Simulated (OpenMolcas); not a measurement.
# HOI (hypoiodous acid) at CCSD(T)/def2-SVP (core potential)

What is the vertical singlet–triplet gap of HOI (hypoiodous acid) at CCSD(T)/def2-SVP (core potential)? 

The results are computed with OpenMolcas 26.06.

## 1. Starting point

HOI: 3 atoms, total charge 0, spin state singlet. SMILES: `OI`. Geometry: relaxed at PBE0-D4/def2-TZVP.

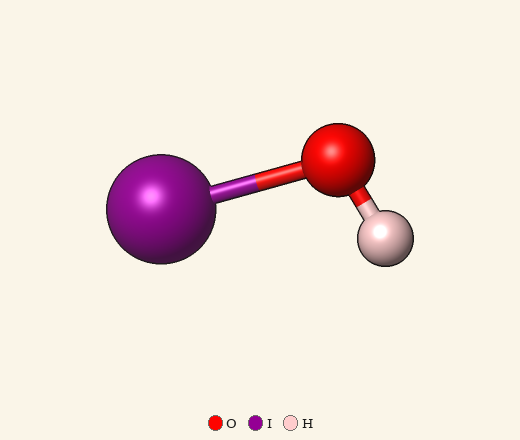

Viewed from a chosen angle; oxygen red, iodine purple, hydrogen pink.

## 2. A single-point energy at CCSD(T)/def2-SVP (core potential)

Contents of job.input:

```
>>> EXPORT MOLCAS_PRINT=2

&GATEWAY
 BASLIB
 $CurrDir
 COORD
 3
 angstrom
 O       -0.376230      -0.467640      -0.253400
 I        1.247110       0.130190       0.697040
 H       -0.870890       0.337450      -0.443630
 BASIS
 def2-SVP
 GROUP
 NoSym

&SEWARD

&SCF
 PRORBITALS
 0

&RASSCF
 FILEORB
 $Project.ScfOrb
 SPIN
 1
 NACTEL
 0 0 0
 INACTIVE
 17
 RAS2
 0
 OUTORBITALS
 Canonical
 ORBLISTING
 Nothing

&MOTRA
 JOBIPH
 FROZEN
 5

&CCSDT
 CCT
 TRIPLES
 2
 ITERATIONS
 50
 EXTRAPOLATION
 5 4
```

The basis set def2-SVP is read from a file made from the Basis Set Exchange's data (not shown).

Command:

```bash
export MOLCAS_MEM=1860
pymolcas job.input > job.log
```

Log:

```text
--- Start Module: gateway ---
[...]
--- Stop Module: gateway /rc=_RC_ALL_IS_WELL_ ---
[...]
      Basis functions           45
[...]
       Convergence after  12 Iterations
[...]
::    Total SCF energy                               -371.9816501953
[...]
      Total spin, S                                     0.0000000000
[...]
      Number of active orbitals                  0
[...]
      Spin quantum number                      0.0
[...]
      Active orbitals                            0
[...]
      Number of CSFs                             1
[...]
      Number of root(s) required                 1
[...]
      Convergence after  4 iterations
[...]
      Natural orbitals and occupation numbers for root  1
      ************************************************************************************************************************
      *                                                    Final results                                                     *
      ************************************************************************************************************************
[...]
::    RASSCF root number  1 Total energy:   -371.98165020
[...]
      Total electronic charge=   34.000000
      Total            charge=   -0.000000
[...]
      Dipole Moment (debye):
      Origin of the operator (angstrom)=    1.0518    0.0652    0.5834
                   X=  2.9242E-01               Y=  1.8238E+00               Z=  3.4396E-01           Total=  1.8788E+00
      Quadrupole Moment (debye*angstrom):
[...]
--- Start Module: motra ---
[...]
      *** WARNING: Default frozen orbitals is overwritten by user input.
      *** Default values:   1
[...]
--- Stop Module: motra /rc=_RC_ALL_IS_WELL_ ---
--- Start Module: ccsdt ---
[...]
      Convergence after                    16  Iterations
      Total energy (diff) :    -372.30736224      -0.00000001
[...]
 METHOD                       : CCSD+T(CCSD)+<T3(1)WT1> = CCSD(T)
[...]
       CCSD     =      -372.3073622404131
[...]
--- Stop Module: ccsdt /rc=_RC_ALL_IS_WELL_ ---
[...]
```

Run time: 6.3 s. Hardware: 1 thread of Arm Neoverse V1, shared host; peak memory 0.38 GiB.

## 3. The triplet

Contents of job.input:

```
&GATEWAY
BASLIB
$CurrDir
COORD
3
angstrom
O       -0.376230      -0.467640      -0.253400
I        1.247110       0.130190       0.697040
H       -0.870890       0.337450      -0.443630
BASIS
def2-SVP
GROUP
NoSym
&SEWARD
&SCF
UHF
SPIN
3
PRORBITALS
0
&RASSCF
FILEORB
$Project.UnaOrb
SPIN
3
NACTEL
2 0 0
INACTIVE
16
RAS2
2
OUTORBITALS
Canonical
ORBLISTING
Nothing
&MOTRA
JOBIPH
FROZEN
5
&CCSDT
CCT
TRIPLES
3
ITERATIONS
50
EXTRAPOLATION
5 4
```

The basis set def2-SVP is read from a file made from the Basis Set Exchange's data (not shown).

Command:

```bash
export MOLCAS_MEM=1860
pymolcas job.input > job.log
```

Log:

```text
--- Start Module: gateway ---
[...]
--- Stop Module: gateway /rc=_RC_ALL_IS_WELL_ ---
[...]
      Basis functions           45
[...]
       Convergence after  22 Iterations
[...]
::    Total SCF energy                               -371.8968251361
[...]
      Total spin, S                                     1.0072538727
[...]
      Number of active orbitals                  2
[...]
      Spin quantum number                      1.0
[...]
      Active orbitals                            2
[...]
      Number of CSFs                             1
[...]
      Number of root(s) required                 1
[...]
      Convergence after 13 iterations
[...]
      printout of CI-coefficients larger than  0.05 for root  1
      energy=    -371.887052
      conf/sym  11     Coeff  Weight
             1  uu   1.00000 1.00000
      Natural orbitals and occupation numbers for root  1
      sym 1:   1.000000   1.000000
      ************************************************************************************************************************
      *                                                    Final results                                                     *
[...]
::    RASSCF root number  1 Total energy:   -371.88705235
[...]
      Total electronic charge=   34.000000
      Total            charge=   -0.000000
[...]
      Dipole Moment (debye):
      Origin of the operator (angstrom)=    1.0518    0.0652    0.5834
                   X=  5.8684E-01               Y=  1.8083E+00               Z=  5.0387E-01           Total=  1.9668E+00
      Quadrupole Moment (debye*angstrom):
[...]
--- Start Module: motra ---
[...]
      *** WARNING: Default frozen orbitals is overwritten by user input.
      *** Default values:   1
[...]
--- Stop Module: motra /rc=_RC_ALL_IS_WELL_ ---
--- Start Module: ccsdt ---
[...]
      Convergence after                    17  Iterations
      Total energy (diff) :    -372.21436888      -0.00000004
[...]
 METHOD                       : CCSD+T(CCSD)+<T3(1)WT1>+<T3(1)UT2> = CCSD(T)
[...]
       CCSD     =      -372.2143688791993
[...]
--- Stop Module: ccsdt /rc=_RC_ALL_IS_WELL_ ---
[...]
```

Wall time 7.5 s (1 thread of Arm Neoverse V1, shared host); peak memory 0.38 GiB.

## 4. What came out

At CCSD(T)/def2-SVP (core potential), 5 core orbitals frozen:

| quantity | value |
| --- | --- |
| singlet: total energy | -372.31491 Eh |
| singlet: dipole moment (mean-field density) | 1.88 D |
| singlet: HOMO energy (Hartree–Fock orbitals) | -10.13 eV |
| singlet: LUMO energy (Hartree–Fock orbitals) | 1.35 eV |
| singlet: HOMO–LUMO gap (Hartree–Fock orbitals) | 11.49 eV |
| singlet: correlation energy (5 core orbitals frozen) | -333.3 mEh |
| singlet: (T) correction | -7.55 mEh |
| triplet: total energy | -372.22272 Eh |
| triplet: (T) correction | -8.35 mEh |
| vertical energy of the triplet above the singlet | 2.509 eV |

What this shows: At this shape the triplet lies 2.51 eV (58 kcal/mol) above the singlet. Mulliken charges (singlet) of the mean-field density run from -0.55 on O1 to +0.31 on I2; they depend strongly on the basis. The triples (singlet) make up 2.3 % of the correlation energy.
